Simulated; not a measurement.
# The crystal structure of Hf

Hf in the hexagonal space group P6₃/mmc; a = 3.120 Å and c = 4.942 Å. Cell and atoms were relaxed with LDA.

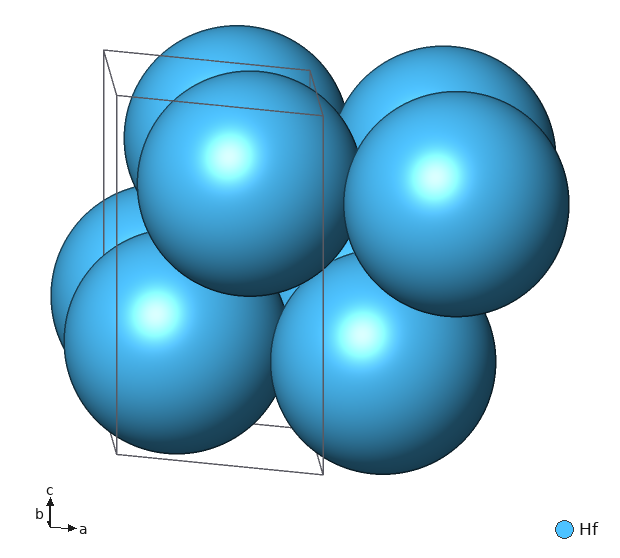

Balls are drawn so that nearest neighbours touch.

Each Hf has twelve Hf neighbours, 3.06–3.12 Å away, at the corners of an anticuboctahedron.

The conventional cell holds 2 formula units in 41.7 Å³, which makes a density of 14.23 g/cm³.

The run (cell relaxation, LDA, Hf, 2 atoms, k-mesh 14×14×10, cutoff 420 eV) took 56 s on 4 threads of Intel Xeon Platinum 8259CL at 2.50GHz (Skylake/Cascade Lake), shared host.
